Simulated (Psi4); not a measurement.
# Run report: SnHClF, single-point calculation

System: SnHClF, multiplicity 2.
Method: HF/def2-TZVP, UHF, core potentials def2 (Psi4 1.11).

The geometry comes from this level: PBE0-D4/def2-TZVP.

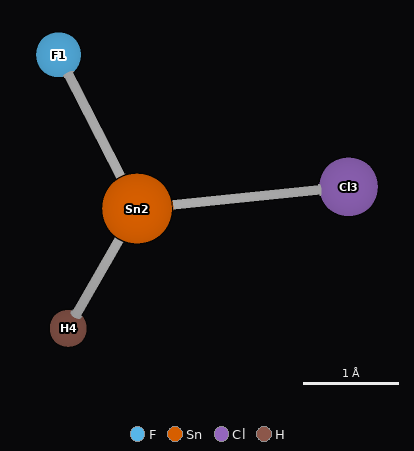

Figure 1. The input geometry (ball-and-stick view, seen at a tilt; atoms are numbered from 1 in the order of the input). Sticks mark near contacts. Bond lengths as drawn: Cl–Sn 2.33 Å, F–Sn 1.92 Å and H–Sn 1.74 Å.

**Key numbers**

- outcome: converged
- total energy: −772.984871 hartree
- basis functions: 124
- ⟨S²⟩: 0.763
- dipole moment: 3.45 D
- hardware: 1 thread of Intel Xeon (Granite Rapids), 16 GiB of memory available, shared host
- wall time: 3 s
- peak memory: 0.25 GiB

**Input (job.inp)**
```
memory 1600 MB

molecule {
  0 2
  F     -1.514800     0.261000     0.860600
  Sn    -0.250500    -0.208700    -0.509900
  Cl     1.378000    -1.422400     0.633500
  H      0.442800     1.309900    -1.004300
  symmetry c1
}

set globals {
  basis     def2-TZVP
  reference uhf
  scf_type  df
}

E, wfn = energy('scf', return_wfn=True)
```

Run as:
```bash
psi4 -n 1 job.inp job.out
```

**Log**
```
Psi4 1.11 release

   => Loading Basis Set <=

    Name: DEF2-TZVP
    Role: ORBITAL
    Keyword: BASIS

    !!!  WARNING: ECP capability is in beta. Please check occupations closely.  !!!

         ---------------------------------------------------------
                                   SCF
                              UHF Reference
                        1 Threads,   1525 MiB Core
         ---------------------------------------------------------

  ==> Geometry <==

    Molecular point group: c1
    Full point group: C1

    Geometry (in Angstrom), charge = 0, multiplicity = 2:

       Center              X                  Y                   Z               Mass
    ------------   -----------------  -----------------  -----------------  -----------------
         F           -1.456582382747     0.652614916003     0.995823380739    18.998403162730
         SN          -0.192282382747     0.182914916003    -0.374676619261   119.902201630000
         CL           1.436217617253    -1.030785083997     0.768723380739    34.968852682000
         H            0.501017617253     1.701514916003    -0.869076619261     1.007825032230

  Running in c1 symmetry.

  Rotational constants: A =      0.31255  B =      0.09644  C =      0.07524 [cm^-1]
  Rotational constants: A =   9369.99636  B =   2891.20270  C =   2255.52980 [MHz]
  Nuclear repulsion =  174.577244386633652

  Charge       = 0
  Multiplicity = 2
  Electrons    = 49
  Nalpha       = 25
  Nbeta        = 24

  ==> Algorithm <==

  SCF Algorithm Type is DF.
  DIIS enabled.
  MOM disabled.
  Fractional occupation disabled.
  Guess Type is SAD.
  Energy threshold   = 1.00e-06
  Density threshold  = 1.00e-06
  Integral threshold = 1.00e-12

  ==> Primary Basis <==

  Basis Set: DEF2-TZVP
    Blend: DEF2-TZVP
    Number of shells: 44
    Number of basis functions: 124
    Number of Cartesian functions: 143
    Spherical Harmonics?: true
    Max angular momentum: 3

  Core potential: DEF2-TZVP
    Number of shells: 4
    Number of ECP primitives: 18
    Number of ECP core electrons: 28
    Max angular momentum: 3

   => Loading Basis Set <=

    Name: (DEF2-TZVP AUX)
    Role: JKFIT
    Keyword: DF_BASIS_SCF

  ==> Integral Setup <==

  DFHelper Memory: AOs need 0.054 GiB; user supplied 1.118 GiB.
  SCF_SUBTYPE=INCORE selected. In-core MEM_DF algorithm will be used.
  Using in-core AOs.

  ==> MemDFJK: Density-Fitted J/K Matrices <==

    J tasked:                   Yes
    K tasked:                   Yes
    wK tasked:                   No
    Memory [MiB]:              1144
    Algorithm:                 Core
    Schwarz Cutoff:           1E-12
    Mask sparsity (%):       3.5380
    Fitting Condition:        1E-10

   => Auxiliary Basis Set <=

  Basis Set: (DEF2-TZVP AUX)
    Blend: DEF2-UNIVERSAL-JKFIT
    Number of shells: 115
    Number of basis functions: 441
    Number of Cartesian functions: 577
    Spherical Harmonics?: true
    Max angular momentum: 5

  Minimum eigenvalue in the overlap matrix is 4.0306250954E-03.
  Reciprocal condition number of the overlap matrix is 9.4582547412E-04.
    Using symmetric orthogonalization.

  ==> Pre-Iterations <==

  SCF Guess: Superposition of Atomic Densities via on-the-fly atomic UHF (no occupation information).

 WARNING: Atomic UHF is not converging! Try casting from a smaller basis or call Rob at CCMST.
   -------------------------
    Irrep   Nso     Nmo
   -------------------------
     A        124     124
   -------------------------
    Total     124     124
   -------------------------

  ==> Iterations <==

                           Total Energy        Delta E     RMS |[F,P]|

   @DF-UHF iter SAD:  -770.96168241082626   -7.70962e+02   0.00000e+00
   @DF-UHF iter   1:  -772.87791532527933   -1.91623e+00   4.37183e-03 DIIS/ADIIS
   @DF-UHF iter   2:  -772.94858559379270   -7.06703e-02   2.92585e-03 DIIS/ADIIS
   @DF-UHF iter   3:  -772.98302395718520   -3.44384e-02   3.66760e-04 DIIS/ADIIS
   @DF-UHF iter   4:  -772.98433916572458   -1.31521e-03   1.46024e-04 DIIS/ADIIS
   @DF-UHF iter   5:  -772.98481023381260   -4.71068e-04   4.16163e-05 DIIS
   @DF-UHF iter   6:  -772.98486238235682   -5.21485e-05   1.50654e-05 DIIS
   @DF-UHF iter   7:  -772.98486824133067   -5.85897e-06   6.79111e-06 DIIS
   @DF-UHF iter   8:  -772.98486994504833   -1.70372e-06   3.29598e-06 DIIS
   @DF-UHF iter   9:  -772.98487052210419   -5.77056e-07   1.65558e-06 DIIS
   @DF-UHF iter  10:  -772.98487069824012   -1.76136e-07   7.75205e-07 DIIS
  Energy and wave function converged.

  ==> Post-Iterations <==

   @Spin Contamination Metric:   1.294569319E-02
   @S^2 Expected:                7.500000000E-01
   @S^2 Observed:                7.629456932E-01
   @S   Expected:                5.000000000E-01
   @S   Observed:                5.000000000E-01

    Orbital Energies [Eh]
    ---------------------

    Alpha Occupied:

       1A   -104.828133     2A    -26.247654     3A    -10.556677
       4A     -8.025046     5A     -8.021983     6A     -8.021853
       7A     -5.925990     8A     -4.117949     9A     -4.113485
      10A     -4.111395    11A     -1.539591    12A     -1.386808
      13A     -1.382505    14A     -1.379282    15A     -1.378106
      16A     -1.368305    17A     -1.080623    18A     -0.709978
      19A     -0.619698    20A     -0.613611    21A     -0.585086
      22A     -0.514114    23A     -0.476252    24A     -0.467785
      25A     -0.377310

    Alpha Virtual:

      26A      0.058818    27A      0.070487    28A      0.115388
      29A      0.157925    30A      0.196166    31A      0.210904
      32A      0.259233    33A      0.280971    34A      0.291521
      35A      0.335386    36A      0.346652    37A      0.399223
      38A      0.459490    39A      0.522835    40A      0.534573
      41A      0.540506    42A      0.630445    43A      0.651114
      44A      0.668646    45A      0.674795    46A      0.700848
      47A      0.782032    48A      0.825925    49A      0.833824
      50A      0.842756    51A      0.872138    52A      0.898450
      53A      0.950056    54A      0.976977    55A      1.008353
      56A      1.058889    57A      1.087759    58A      1.134633
      59A      1.163838    60A      1.218994    61A      1.231786
      62A      1.287497    63A      1.301085    64A      1.320226
      65A      1.433956    66A      1.552020    67A      1.887973
      68A      1.901403    69A      2.108974    70A      2.116545
      71A      2.190705    72A      2.199792    73A      2.209918
      74A      2.284113    75A      2.297377    76A      2.305547
      77A      2.381126    78A      2.385655    79A      2.408784
      80A      2.410632    81A      2.432907    82A      2.435739
      83A      2.469006    84A      2.491631    85A      2.523841
      86A      2.551750    87A      2.568734    88A      2.574643
      89A      2.623293    90A      2.695769    91A      2.727314
      92A      2.778291    93A      2.838593    94A      2.850381
      95A      2.911017    96A      2.997392    97A      3.083619
      98A      3.722433    99A      3.756284   100A      3.779616
     101A      4.119716   102A      4.430503   103A      7.432145
     104A      7.434929   105A      7.441479   106A      7.441961
     107A      7.445043   108A      7.449881   109A      7.463157
     110A      8.931538   111A      8.938166   112A      9.071966
     113A      9.083587   114A      9.333910   115A     11.486837
     116A     11.493073   117A     11.665152   118A     25.665747
     119A     36.890816   120A     37.404425   121A     37.473067
     122A     37.501350   123A     58.660479   124A    114.027750

    Beta Occupied:

       1A   -104.826801     2A    -26.244650     3A    -10.555387
       4A     -8.021774     5A     -8.021204     6A     -8.019413
       7A     -5.920665     8A     -4.113320     9A     -4.111718
      10A     -4.108284    11A     -1.531549    12A     -1.383289
      13A     -1.376311    14A     -1.375708    15A     -1.374602
      16A     -1.363926    17A     -1.070453    18A     -0.678799
      19A     -0.611314    20A     -0.602298    21A     -0.557268
      22A     -0.480651    23A     -0.467475    24A     -0.459106

    Beta Virtual:

      25A     -0.028151    26A      0.075353    27A      0.084845
      28A      0.136171    29A      0.182785    30A      0.209895
      31A      0.227101    32A      0.274350    33A      0.309108
      34A      0.314447    35A      0.345499    36A      0.356007
      37A      0.412984    38A      0.479672    39A      0.526271
      40A      0.540357    41A      0.552173    42A      0.635537
      43A      0.660046    44A      0.678882    45A      0.687211
      46A      0.705502    47A      0.790829    48A      0.834410
      49A      0.848867    50A      0.863363    51A      0.879627
      52A      0.912325    53A      0.964871    54A      0.993201
      55A      1.019272    56A      1.074563    57A      1.097823
      58A      1.149865    59A      1.176360    60A      1.229426
      61A      1.239683    62A      1.304729    63A      1.318886
      64A      1.338347    65A      1.447697    66A      1.559433
      67A      1.911984    68A      1.924359    69A      2.110562
      70A      2.118484    71A      2.194646    72A      2.203400
      73A      2.214304    74A      2.294318    75A      2.299329
      76A      2.310540    77A      2.384211    78A      2.388868
      79A      2.411219    80A      2.412239    81A      2.436197
      82A      2.440651    83A      2.473143    84A      2.498696
      85A      2.533700    86A      2.556690    87A      2.571112
      88A      2.576584    89A      2.628116    90A      2.701210
      91A      2.733236    92A      2.782991    93A      2.843035
      94A      2.854996    95A      2.917242    96A      3.006914
      97A      3.092875    98A      3.730372    99A      3.758246
     100A      3.785543   101A      4.127897   102A      4.434348
     103A      7.434127   104A      7.436964   105A      7.443088
     106A      7.443149   107A      7.447495   108A      7.451896
     109A      7.465780   110A      8.934692   111A      8.941251
     112A      9.078042   113A      9.087542   114A      9.339169
     115A     11.488708   116A     11.493840   117A     11.668274
     118A     25.667452   119A     36.891989   120A     37.409502
     121A     37.473582   122A     37.502267   123A     58.662195
     124A    114.027932

    Final Occupation by Irrep:
              A
    DOCC [    24 ]
    SOCC [     1 ]
    NA   [    25 ]
    NB   [    24 ]

  @DF-UHF Final Energy:  -772.98487069824012

   => Energetics <=

    Nuclear Repulsion Energy =            174.5772443866336516
    One-Electron Energy =               -1499.9989658955396408
    Two-Electron Energy =                 552.4368508106659874
    Total Energy =                       -772.9848706982401154

  UHF NO Occupations:
  HONO-2 :   23  A 1.9991265
  HONO-1 :   24  A 1.9950292
  HONO-0 :   25  A 1.0000000
  LUNO+0 :   26  A 0.0049708
  LUNO+1 :   27  A 0.0008735
  LUNO+2 :   28  A 0.0002885
  LUNO+3 :   29  A 0.0001278

Computation Completed

Properties will be evaluated at   0.000000,   0.000000,   0.000000 [a0]

Properties computed using the SCF density matrix

 Multipole Moments:

 ------------------------------------------------------------------------------------
     Multipole            Electronic (a.u.)      Nuclear  (a.u.)        Total (a.u.)
 ------------------------------------------------------------------------------------

 L = 1.  Multiply by 2.5417464519 to convert [e a0] to [Debye]
 Dipole X            :        -14.2877566           14.3189523            0.0311958
 Dipole Y            :         11.3221295          -11.1950571            0.1270724
 Dipole Z            :        -25.7635315           24.4128912           -1.3506403
 Magnitude           :                                                    1.3569634

 ------------------------------------------------------------------------------------

	total time  =          2 seconds =       0.03 minutes

    Psi4 run time: 0:00:01.98
```
